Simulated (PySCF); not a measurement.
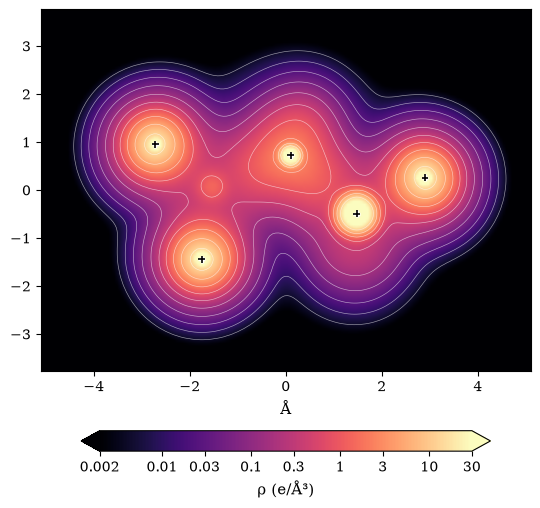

The electron density on a plane through atoms (crosses mark nuclei in the plane).

Theory: wB97X-D/def2-SVPD, SCF density, gas phase (PySCF).

Candidates:
A. C₅H₉CuN₂
B. CH₂F₆Si₂

Which candidate gave the map?

Answer. Candidate B: CH₂F₆Si₂ on the plane of atoms F2, Si1 and C5, which holds Si, F and C. Si–F (1.60 Å): ρ is about 1.1 e/Å³ halfway. C–Si (1.84 Å): the density is about 1 e/Å³ at the midpoint.

Timing: of two timed runs behind this (TDDFT wB97X-D/def2-SVPD), the shorter needed 75 s of wall time and the longer 2.1 min, on one thread of AMD EPYC 9R45 or Arm Neoverse V1. Shared hosts.
